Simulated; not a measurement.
# Run report: SnH, single-point calculation

The run: single-point calculation of SnH (slab, 4 atoms in the cell). Method and program: DFT PBE+D3(BJ), scalar-relativistic, plane waves, PAW, no spin polarisation.

It belongs to a series of runs on one base structure; here: clean surface. Figures and captions count atoms from 1; the log counts them from 0 in places.

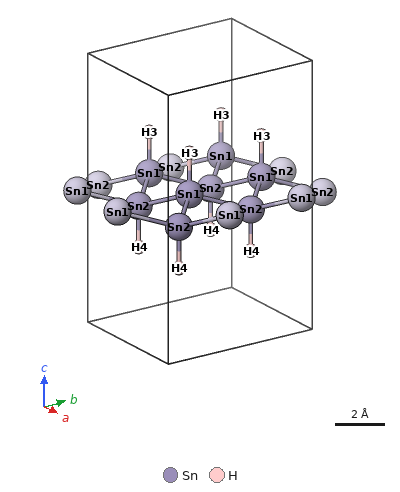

Figure 1. The structure as given in the input (ball-and-stick view of the 2 × 2 repeat of the cell, with the vacuum cut short, seen slightly off an axis; neighbours outside the cell are drawn fainter; atoms are numbered from 1 in the order of the input). An atom can appear more than once, as a periodic image. Near neighbours in the periodic cell (some may lie outside the picture): Sn has 1 H at 1.74 Å and 3 Sn at 2.83 Å; H has 1 Sn at 1.74 Å.

### Input
```yaml
crystal:
  lattice:
    - [4.6831785837, 0.0, 0.0]
    - [-2.3415892918, 4.0557516239, 0.0]
    - [0.0, 0.0, 21.3050505057]
  atoms:
    - { symbol: Sn, position: [0.3333333333, 0.6666666667, 0.5195563479] }
    - { symbol: Sn, position: [0.6666666667, 0.3333333333, 0.4804436817] }
    - { symbol: H, position: [0.3333333333, 0.6666666667, 0.6010335672] }
    - { symbol: H, position: [0.6666666667, 0.3333333333, 0.3989664328] }
basis:
  ecutwfc: 600.0
  fft_grid_basis: typed
kpoints:
  mp_grid: { grid: [27, 27, 1] }
hamiltonian:
  xc: pbe
  dispersion: d3bj
  pseudopotentials: { kind: paw }
scf:
  occupations: { method: gaussian, width: 0.05 }
output:
  forces: true
  eigenvalues: true
  band_densities:
    - { e_range: [-2.25, -1.45] }
    - { e_range: [-1.45, -0.85] }
    - { e_range: [-0.85, -0.5] }
    - { e_range: [-0.5, 0.0] }
    - { e_range: [0.0, 0.5] }
    - { e_range: [0.5, 0.85] }
    - { e_range: [0.85, 1.45] }
    - { e_range: [1.45, 2.05] }
  band_residual_tolerance: 1.0e-05
  write_potential: true
  elf: true
  write_density: true
  volumetric_format: npy
efield:
  axis: 3
  dipole_correction: true
  ramp_width: 0.04
checkpoint:
  read: start.run
  write: ck
  compress: false
  write_wavefunctions: false
  write_every: 100000
```

Command:
```bash
dft run input.yaml --threads 1 --pin off --max-ram 2211MiB --backend cpu --events-out ev --progress --plain --runs-dir out
```

### The program's output
```
Engine: dft, aarch64-unknown-linux-gnu
Pseudopotentials: kind: paw
Pseudopotential: Sn, paw, valence charge 14, recommended cutoff 420 eV (normal), Sn.paw
Pseudopotential: H, paw, valence charge 1, recommended cutoff 420 eV (normal), H.paw
Functional definition: PBE
  parameter kappa = 0.804
  parameter beta = 0.06672455060314922
  exchange = pbe_x(kappa = kappa, mu = beta*pi^2/3)
  correlation = pbe_c(beta = beta)
Crystal: 4 atoms, lattice volume = 404.664 Å³
Basis set: ecut = 600 eV, 13597 PW (Γ), exchange–correlation on 80×80×360 points (8 copies of the dense FFT grid, shifted against one another)
Bands: 19, of which v1, the nominal top of the filled ones, is band 15 counted from 1 (14 counted from 0)
Symmetry: 6 space group operations
k-points: 75 of 729 (time reversal used)
Non-local potential: Sn, projectors of the file, l = 0: 2, l = 1: 2, l = 2: 2, l = 3: 2
Non-local potential: H, projectors of the file, l = 0: 2, l = 1: 1
PAW form: soft (Blöchl's): semilocal exchange-correlation on the pseudo side does not see the compensation charge
PAW one-centre angular grid: Sn, 590 points (default); XC on 64 Gauss nodes
PAW one-centre angular grid: H, 110 points (default); XC on 64 Gauss nodes
Initial density: read from a saved state, or passed on in memory by an earlier SCF of this step, an earlier step, the calling program or the single point that the run made first
Initial wavefunctions: pseudopotential atomic-orbital guess
Functional: x = pbe(κ = 0.804, μ = 0.2195149727645171), c = pbe(β = 0.06672455060314922)
iter 1 solved again at ethr=9.12e-7 eV; its pass at ethr=3.10e-3 eV (dr2=2.73e-4 eV) is discarded
SCF iter   1: F=—  HF=-12079.688782 eV  |F-HF|=—  |Δ(HF+E_count)|=         —  Δρ=2.16e-4  dr2=2.13e-4  ethr=9.12e-7  p=-0.000 e·Å  D=-1.97e-5 V/Å  ΔV_dip=0.00 eV  dr2_dipole=1.24e-8  V_vac-E_F(+/−)=4.70/4.70 eV  ⟨swp⟩=3.0  Hψ=12761  notcnv=0
efield: sawtooth ramp at fractional position 0.9800 (handed on by an earlier solve), width 0.0400; the density the first Hamiltonian is built on has a dipole p = -0.000 e·Å; the dipole correction subtracts the counter field D = -1.97e-5 V/Å, which shifts the + side's vacuum level by +0.00 eV against the − side's; the planar-averaged density in the ramp window peaks in size at 1.5e-7 e/Å³
preconditioner: auto → Resta (q_TF=auto, 1.768 Å⁻¹)  ε∞=1.6  [insulator: Δε(μ)=0.509 eV  Ē_g=7.796 eV  σ=0.050 eV  W_gap=1.00  n_scr=40 (ndim 8)  ℏωp=5.8 eV  f_vac=0.738  D(μ)=0.00/eV (n_scr^D=0)  ε∞_Penn≈1.6  vacuum switching on, ρ_ref=4.4e-3 e/Å³]
SCF iter   2: F=—  HF=-12079.688743 eV  |F-HF|=—  |Δ(HF+E_count)|=   3.92e-5  Δρ=1.05e-4  dr2=4.15e-5  ethr=7.12e-7  p=0.000 e·Å  D=1.56e-5 V/Å  ΔV_dip=-0.00 eV  dr2_dipole=7.81e-9  V_vac-E_F(+/−)=4.70/4.70 eV  ⟨swp⟩=2.0  Hψ=2410  notcnv=0
SCF iter   3: F=—  HF=-12079.688752 eV  |F-HF|=—  |Δ(HF+E_count)|=   9.30e-6  Δρ=1.69e-5  dr2=1.64e-6  ethr=1.38e-7  p=-0.000 e·Å  D=-5.82e-5 V/Å  ΔV_dip=0.00 eV  dr2_dipole=1.08e-7  V_vac-E_F(+/−)=4.71/4.70 eV  ⟨swp⟩=2.7  Hψ=1798  notcnv=0
SCF iter   4: F=—  HF=-12079.688753 eV  |F-HF|=—  |Δ(HF+E_count)|=   2.81e-7  Δρ=6.83e-6  dr2=8.68e-7  ethr=5.45e-9  p=0.000 e·Å  D=7.27e-5 V/Å  ΔV_dip=-0.00 eV  dr2_dipole=1.69e-7  V_vac-E_F(+/−)=4.70/4.71 eV  ⟨swp⟩=2.0  Hψ=2482  notcnv=0
SCF iter   5: F=-12079.688753 eV  HF=-12079.688752 eV  |F-HF|=2.32e-8  |Δ(HF+E_count)|=   1.44e-7  Δρ=2.89e-6  dr2=3.91e-8  ethr=3.33e-10  p=-0.000 e·Å  D=-7.81e-6 V/Å  ΔV_dip=0.00 eV  dr2_dipole=2.05e-9  V_vac-E_F(+/−)=4.71/4.71 eV  ⟨swp⟩=15.5  Hψ=13427  notcnv=0
SCF 1 converged in 5 iterations: F = -12079.688753 eV  dr2 = 3.91e-8
  greatest PAW one-centre occupation: 0.990 electrons in one spin orbital (limit 2), on the Sn atom at site 0 (counted from 0), in its partial waves of l = 2
WARN: The output density's exchange-correlation potential varies sharply where the density is thin. Do not read a vacuum level from v_tot or v_xc, or from such a field of the output density. On a cell that repeats whose density bears no net charge and no dipole along the vacuum's axis use v_es (v_loc + v_h of the components); under efield.dipole_correction with no amplitude use v_es + v_field, which holds any external_charges[].barrier, or the levels of the report's work_function block, which leave it out; under a non-zero efield.amplitude the vacuum is tilted and has no level; on a cell that repeats and bears such a dipole with no correction it is tilted too, and efield.dipole_correction with no amplitude gives each side of its ramp a level where efield: is served; in a cell that repeats whose density bears a net charge (total_charge, or a fill off its count) it is curved and has none; of a slab under crystal.periodic whose density bears no net charge use v_es, which has a level on each side, short of where the two are joined; of another it falls or rises all the way out and has none; of a slab beside external_charges read slab_vacuum_level instead, which it has where they leave it neutral. The grid or the basis barely resolves most such structure, and the values can differ between equally converged runs; as a rule a tighter scf.convergence.dr2_threshold does not remove it. Where the density itself ripples (under the LDA too) a higher basis.ecutwfc lessens it. The files hold the spikes' plane waves up to the density's cutoff. Files: v_tot_of_output_density and the like, and their columns of v_z.tsv (output.write_potential); v_xc_of_output_density and the like, and their columns of v_comp_z.tsv (output.write_potential_components). Measured: with its Gaussian average of σ = 0.25 Å subtracted twice, the exchange-correlation potential is over 0.1 eV at 1232 of the grid points where the equally averaged density (valence and model cores) is under 1e-3 e/Å³, and 0.418 eV at the most among them, at an averaged density of 9.8e-4 e/Å³. The input density's (outcome.potential() and, of a run that writes arrays, v_tot and v_xc) is over 0.1 eV, so measured, at 1232 points of its own thin density, 0.419 eV at the most. See output.write_potential in the manual, Limitations
SCF converged after 5 iterations
Free energy (F): -12079.688753 eV
Harris-Foulkes:  -12079.688752 eV  (|F-HF|=2.32e-8)
Internal energy: -12079.688753 eV  (E = F + TS)
E sigma→0 (E₀):  -12079.688753 eV
Fermi energy:    -2.536580 eV
Dipole field:    D = 0.000035 V/Å  (p = 0.000078 e·Å, saw-weighted, corrected)
Work function:   Φ+ = 4.7048 eV   Φ− = 4.7055 eV
Levels:          The Fermi level and band energies are counted from a zero that moves with the ramp; work functions are not
--- Per-component energies (eV) ---
  E_band       = -542.266657
  E_kinetic    = 399.559950
  E_local      = -13678.316652  (includes V_loc(G=0)·N_el)
  E_nonlocal   = -60.565918
  E_hartree    = 6864.522232
  E_xc         = -779.909352
  E_vxc        = -211.511725  (∫ρ·V_xc dr)
  E_paw        = -8278.943032  (= ΣΔE_a)
  E_vpaw       = -720.476088  (= ΣTr[D̂ρ^β])
  E_aug_tail   = -0.000101  (compensation charges beyond the density's cutoff)
  E_efield     = 0.000000  (sawtooth field / dipole correction)
  E_vefield    = 0.000000  (∫n·V_field dr)
  E_ewald      = 3454.301779
  E_disp       = -0.337658  (pairwise vdW)
  E_smearing   = -0.000000  (= −TS)
  E_closure    = 0.000000  (closes the sum)
  Σ components = -12079.688753   (vs F -12079.688753, Δ=0.00e0)
--- Forces (eV/Å), atoms counted from 1 ---
  atom   1  Sn     0.00000000    -0.00000000    -0.00140705
  atom   2  Sn     0.00000000     0.00000000     0.00139396
  atom   3  H      0.00000000     0.00000000    -0.00668425
  atom   4  H     -0.00000000    -0.00000000     0.00666737
  max |Σ_I F_I| component: 3.00e-5 eV/Å
--- Band table (eV; the first three rows and the last of 75) ---
  k-point 0: bands = ["-23.8489", "-23.8489", "-23.7457", "-23.7457", "-23.7203", "-23.6445", "-23.5155", "-23.5155", "-23.4873", "-23.4873", "-12.0749", "-8.1179", "-4.9853", "-2.7949", "-2.7949", "-2.2817", "0.6484", "0.6484", "0.7415"]
  k-point 1: bands = ["-23.8500", "-23.8496", "-23.7447", "-23.7442", "-23.7206", "-23.6440", "-23.5172", "-23.5171", "-23.4861", "-23.4858", "-12.0640", "-8.1214", "-4.9872", "-3.0620", "-2.8206", "-2.0191", "0.6221", "0.6915", "0.7481"]
  k-point 2: bands = ["-23.8531", "-23.8514", "-23.7423", "-23.7399", "-23.7215", "-23.6427", "-23.5215", "-23.5209", "-23.4833", "-23.4822", "-12.0313", "-8.1327", "-4.9933", "-3.4773", "-2.8935", "-1.6253", "0.5698", "0.7678", "0.8155"]
  k-point 74: bands = ["-23.9312", "-23.8055", "-23.8055", "-23.6535", "-23.6535", "-23.6491", "-23.5859", "-23.5206", "-23.5206", "-23.4211", "-9.9959", "-9.9959", "-5.4183", "-5.4182", "-5.2547", "1.0705", "1.0705", "1.2009", "2.6122"]
--- Band densities, each state counted as filled ---
  window                                       electrons  max residual (eV)  cut levels
  e_range: [-2.25, -1.45]                       1.069959             4.1e-9           0
  e_range: [-1.45, -0.85]                       0.674897             3.7e-9           0
  e_range: [-0.85, -0.5]                        0.181070             3.4e-9           0
  e_range: [-0.5, 0]                            0.104252             2.1e-9           0
  e_range: [0, 0.5]                             0.002743             2.7e-6           0
  e_range: [0.5, 0.85]                          0.032922             1.8e-6           0
  e_range: [0.85, 1.45]                         0.181070             3.0e-6           0
  e_range: [1.45, 2.05]                         0.872428             3.3e-6           0
```

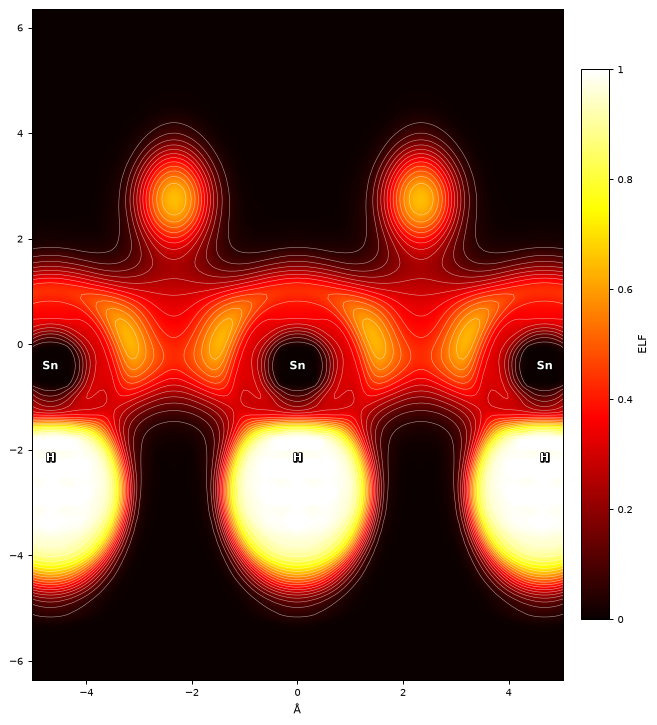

Figure 2. Electron localisation function on the (100) plane of the calculation cell, a cut from vacuum to vacuum. Atoms in the plane: Sn and H. Sn–H (1.74 Å): the ELF climbs to about 1 towards the hydrogen, as it does in any bond to H. In a PAW calculation such maps are meaningful between the atoms, not at the nuclei.

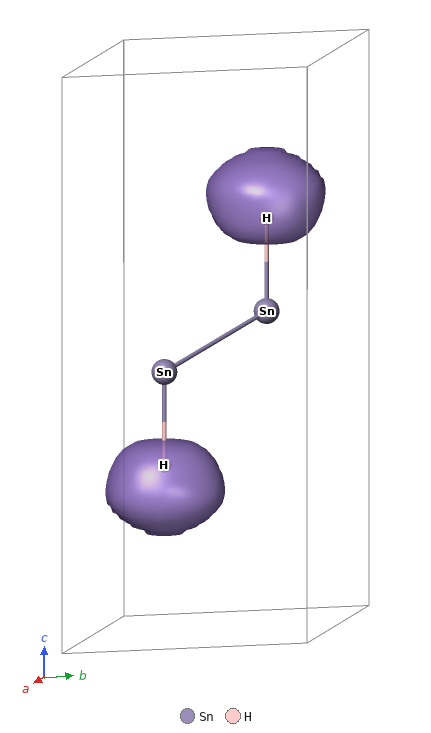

Figure 3. Isosurface of the electron localisation function at 0.9 (purple), seen slightly off an axis. Core shells and regions of very low density are left out. Sticks mark near contacts. The ELF exceeds this value in two regions around hydrogen nuclei, counted in one cell of 4 atoms. Along the contacts the grid gives the following. Sn–H (1.74 Å): the ELF climbs to about 1 towards the hydrogen. Sn–Sn (2.83 Å): the ELF peaks at about 0.70 between the atoms.

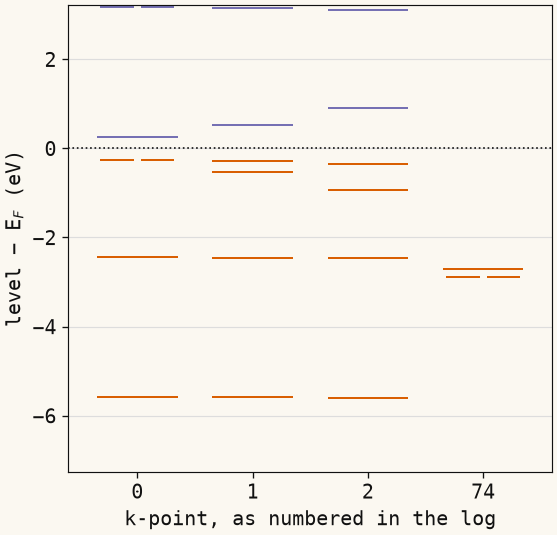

Figure 4. Kohn–Sham levels near the Fermi level (dotted) at the few k-points that the log prints; levels within 0.02 eV of each other stand side by side. Among these points the highest filled and lowest empty levels are 0.51 eV apart, which is the gap on the mesh.

### Key numbers

- outcome: converged
- electrons treated: 30
- free energy: −12079.6888 eV
- work function, top face: 4.70 eV
- work function, bottom face: 4.71 eV
- Fermi energy: −2.537 eV
- gap on the k-point mesh: 0.51 eV
- work function (upper face): 4.70 eV
- largest force (length of the vector): 0.007 eV/Å
- hardware: 1 thread of Arm Neoverse N1, 98 GiB of memory available, shared host
- wall time: 3.7 min
- peak memory: 1.2 GiB

### Remarks

The program warns: the exchange-correlation potential is rough where the density is thin.
